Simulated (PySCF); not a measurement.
**NMR shielding calculation of Si4NH9**

Si4NH9, SMILES N[SiH]1[SiH2][SiH2][SiH2]1, computed with GIAO KT2/pcSseg-1 NMR shielding, non-relativistic, gas phase (PySCF 2.14.0).

The geometry comes from this level: GFN2-xTB. It belongs to a series of runs on one base structure; here: KT2/pcSseg-1; grid level 1. Figures and captions count atoms from 1; the log counts them from 0 in places.

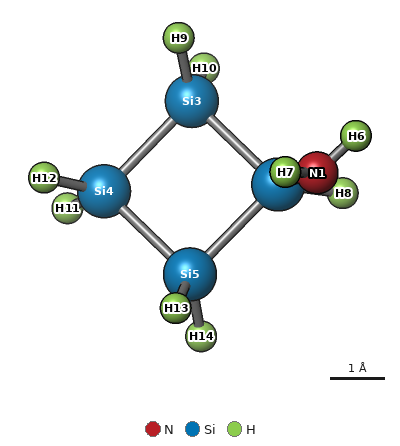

The structure as given in the input (ball-and-stick view, seen at a tilt; atoms are numbered from 1 in the order of the input). Bond lengths as drawn: H–N 1.01 Å, H–Si 1.47 Å, N–Si 1.73 Å and Si–Si 2.35 to 2.37 Å.

## Summary

```csv
quantity,value
outcome,converged
total energy,−1229.174226 hartree
HOMO,−5.67 eV
LUMO,−2.45 eV
dipole moment,1.43 D
"isotropic shielding, N",251.5 ppm
"isotropic shielding, Si",364.0 to 473.2 ppm
"isotropic shielding, H",25.4 to 31.8 ppm
hardware,"1 CPU thread, shared host"
wall time,48 s
peak memory,0.81 GiB
```

## Remarks

Settings chosen away from the usual ones: KT2/pcSseg-1; grid level 1.

## The input
```
{"job": {"kind": "nmr", "xc": "KT2", "basis": "pcSseg-1", "pop": true, "grid": 1}, "charge": 0, "multiplicity": 1}
N      2.114925    -1.383889     0.201897
Si     0.880298    -0.589750    -0.722545
Si     0.379702     1.688920    -0.289952
Si    -1.748906     1.048179     0.487509
Si    -1.260901    -1.212065     0.040233
H      3.081557    -1.208000    -0.021208
H      2.011145    -1.438327     1.201871
H      1.322081    -0.920241    -2.087555
H      1.231909     2.389309     0.686724
H      0.403442     2.612610    -1.433237
H     -2.901173     1.621688    -0.221538
H     -2.042283     1.378950     1.889836
H     -1.333614    -2.126588     1.189933
H     -2.138860    -1.861267    -0.944136
```

The first line tells a small driver script what to run in PySCF; the rest is the geometry in Å.

Launched with:
```bash
OMP_NUM_THREADS=1 python <driver script> task.json out
```

## The program's output
```
final grid: 53016 points
cycle   1  E = -1229.1119054395  dE =  1.406e-01  |g| = 5.210e-01  |ddm| = 3.434e+00
cycle   2  E = -1228.8807659121  dE =  2.311e-01  |g| = 1.059e+00  |ddm| = 2.199e+00
cycle   3  E = -1229.1669336989  dE = -2.862e-01  |g| = 1.430e-01  |ddm| = 1.955e+00
cycle   4  E = -1229.1736601463  dE = -6.726e-03  |g| = 3.855e-02  |ddm| = 3.424e-01
cycle   5  E = -1229.1741254152  dE = -4.653e-04  |g| = 1.590e-02  |ddm| = 9.400e-02
cycle   6  E = -1229.1742229569  dE = -9.754e-05  |g| = 2.887e-03  |ddm| = 3.093e-02
cycle   7  E = -1229.1742256234  dE = -2.667e-06  |g| = 1.030e-03  |ddm| = 6.710e-03
cycle   8  E = -1229.1742260027  dE = -3.793e-07  |g| = 1.880e-04  |ddm| = 2.245e-03
cycle   9  E = -1229.1742260152  dE = -1.249e-08  |g| = 6.474e-05  |ddm| = 4.496e-04
cycle  10  E = -1229.1742260168  dE = -1.553e-09  |g| = 1.571e-05  |ddm| = 1.447e-04
cycle  11  E = -1229.1742260169  dE = -9.641e-11  |g| = 3.910e-06  |ddm| = 3.572e-05
converged SCF energy = -1229.1742260169

GIAO shielding tensors (ppm)
atom      isotropic    diamagn.    paramagn.     s11        s22        s33       span
  0 N      251.495     315.440     -63.945    221.185    231.825    301.474     80.289
  1 Si     364.039     881.650    -517.612    286.745    389.965    415.406    128.661
  2 Si     445.553     884.031    -438.478    372.654    441.004    523.000    150.346
  3 Si     473.204     883.427    -410.222    442.093    456.342    521.178     79.085
  4 Si     439.246     883.593    -444.346    359.288    436.815    521.636    162.348
  5 H       31.658      29.572       2.086     23.873     27.619     43.482     19.610
  6 H       31.844      32.086      -0.242     24.168     30.758     40.607     16.439
  7 H       25.416      29.256      -3.840     22.211     24.844     29.192      6.981
  8 H       27.468      30.223      -2.756     24.304     25.447     32.652      8.347
  9 H       27.432      29.987      -2.555     24.068     25.395     32.833      8.765
 10 H       27.754      29.344      -1.591     24.628     25.165     33.469      8.841
 11 H       27.637      29.592      -1.955     24.474     24.997     33.440      8.966
 12 H       27.173      29.718      -2.545     23.811     25.265     32.442      8.631
 13 H       27.179      29.399      -2.219     23.759     25.177     32.602      8.843
```

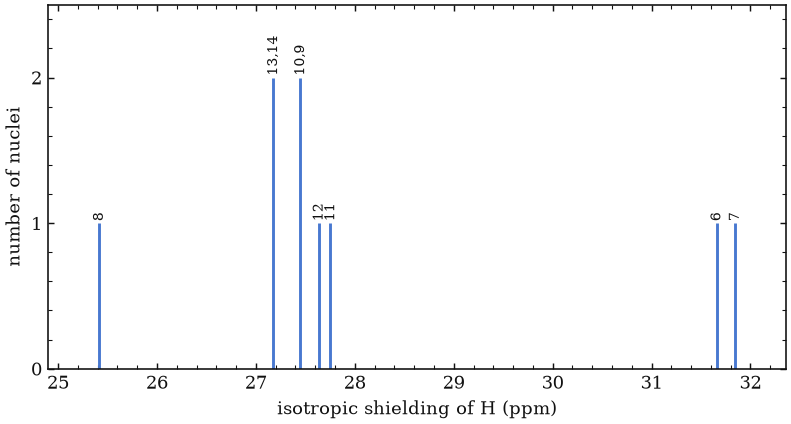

Isotropic shieldings of the hydrogen nuclei in this fixed geometry, labelled by atom number; shielding grows to the right, so chemical shift grows to the left. The least shielded is H8 (25.4 ppm), the most shielded H7 (31.8 ppm).
